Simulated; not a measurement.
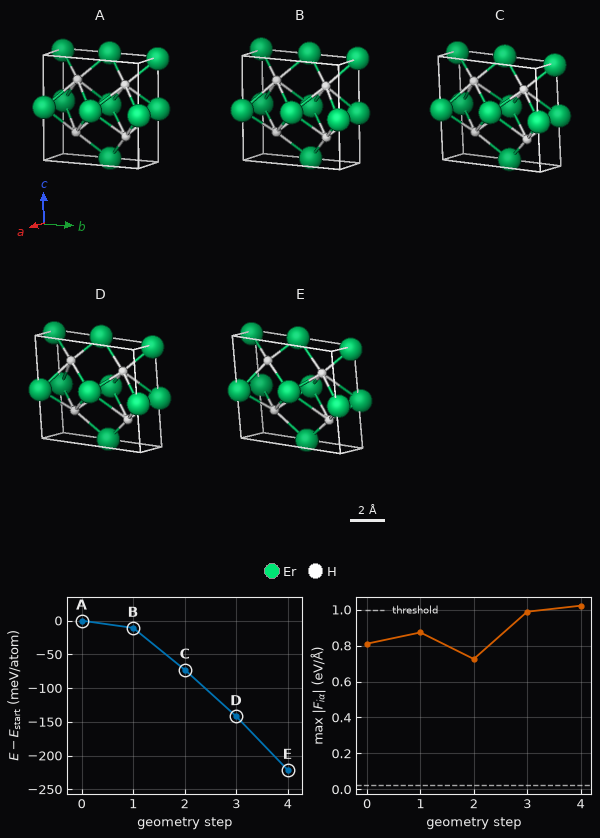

Frames of a relaxation of a crystal of ErH (a generated structure, set up in P1) (coarse preliminary run), marked on the history of the run. A ball-and-stick model of the cell of the calculation, seen slightly off an axis.

All numbers below come from DFT PBE, scalar-relativistic, plane waves, PAW; 4f electrons in the core of a trivalent norm-conserving potential. (plane-wave cutoff 770 eV; k-point mesh 8 × 4 × 4; occupations gaussian; smearing width 0.2 eV; no spin polarisation; cell and atoms relaxed; force threshold 0.025 eV/Å; at most 60 steps)

Q: Describe the path.

A: The run was cut off at its time limit before the relaxation converged, so the last structure is only a point on the way. An Er atom moves most relative to the cell: 0.69 Å roughly along +a. Largest moves by element: Er 0.69 Å, H 0.32 Å. The volume changes by +3.4 %, with a 3.099 → 3.233 Å (+4.3 %), b 6.123 → 6.351 Å (+3.7 %), c 6.364 → 6.204 Å (−2.5 %), α 91.7° → 100.3°, β 89.6° → 86.2°, γ 90.5° → 94.4°. Some distances before and after: Er–H 2.847 → 3.839 Å, Er–H 2.723 → 3.465 Å, Er–H 2.818 → 3.460 Å, Er–H 2.885 → 3.515 Å. Bond angles that change, for instance: H–Er–H 117.6° → 152.1°, H–Er–H 177.9° → 152.5°, Er–H–Er 175.9° → 151.8°. The space group stays P1 (No. 1). After 4 geometry steps the energy has fallen by 221 meV per atom. The largest force component goes from 0.81 to 1 eV/Å. The pressure goes from 1.35 to −0.73 GPa. Cost: 9.6 min on 1 thread of Intel(R) Xeon(R) Processor @ 2.50GHz (Skylake/Cascade Lake), with other jobs on the host, peak memory 0.75 GiB. From step 0 to 1: an Er atom moves most (0.19 Å), volume +1.8 %, energy −10.7 meV per atom. From step 1 to 2: an Er atom moves most (0.20 Å), volume +0.2 %, energy −61.9 meV per atom. From step 2 to 3: an Er atom moves most (0.21 Å), volume +0.3 %, energy −69.1 meV per atom. From step 3 to 4: an Er atom moves most (0.21 Å), volume +1.0 %, energy −79.5 meV per atom.

| step | E − E(0), meV/atom | largest force component, eV/Å | pressure, GPa | volume, Å³/atom |
| --- | --- | --- | --- | --- |
| 0 | 0.00 | 0.8106 | 1.35 | 15.089 |
| 1 | -10.73 | 0.8732 | 0.43 | 15.365 |
| 2 | -72.65 | 0.7254 | 0.02 | 15.393 |
| 3 | -141.72 | 0.9886 | -0.18 | 15.437 |
| 4 | -221.23 | 1.0220 | -0.73 | 15.597 |
